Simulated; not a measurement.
# GaP and GaAs mixed: the bands of Ga₈As₇P

An alloy of GaP and GaAs with 87.5 % of GaAs (Ga₈As₇P, 16 atoms in one periodic arrangement; its atoms are relaxed, its cell lies between those of the end members). It has the zinc-blende structure. Each dot is a level of the alloy's cell, equal ones taken together; its area is the share that it holds at that wave vector k of the small cell. Computed with LDA (a plane-wave cutoff of 420 eV and 4 × 4 × 4 k-points). Zero is the highest filled state on the path.

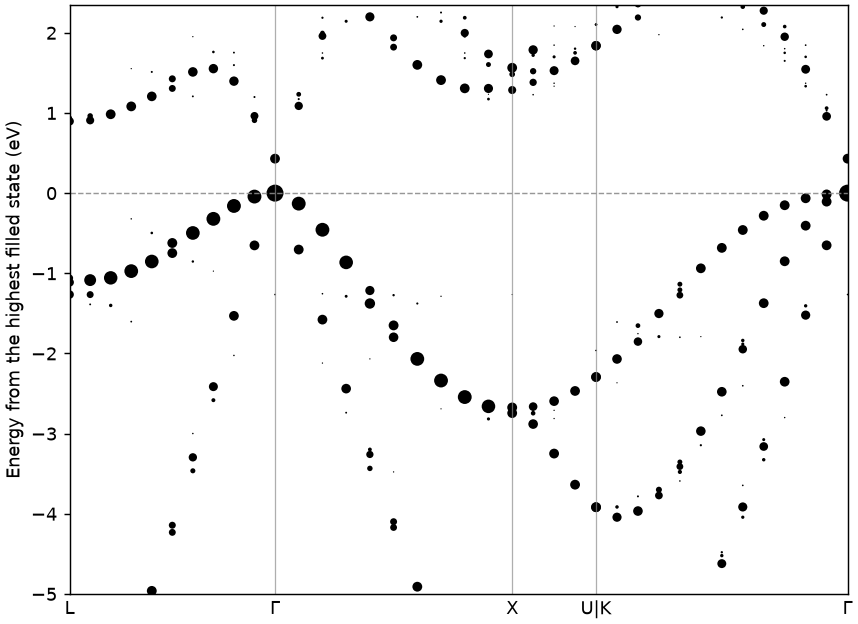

Listed are the band edges at the labelled points, among levels that hold over a fifth of a state. Levels within 0.08 eV are counted together, so the share can exceed one. Of the labelled points, Γ has the lowest empty level, at 0.43 eV.

| point | highest filled level (eV) | small-cell states held | lowest empty level (eV) | small-cell states held  |
| --- | --- | --- | --- | --- |
| L | −1.06 | 1.25 | 0.90 | 0.98 |
| Γ | 0.00 | 2.95 | 0.43 | 0.99 |
| X | −2.67 | 1.98 | 1.29 | 0.66 |
| U | −2.29 | 0.96 | 1.84 | 0.92 |
| K | −2.29 | 0.96 | 1.84 | 0.92 |

Semilocal gaps are too small as a rule, and one small cell can't show the smooth broadening of a true random alloy. Spin–orbit coupling is left out.

Measured cost: 75 s on 4 threads of Arm Neoverse V1, shared host (SCF, states at listed k-points and DOS, LDA, Ga8As7P, 16 atoms, k-mesh 4×4×4, cutoff 420 eV).
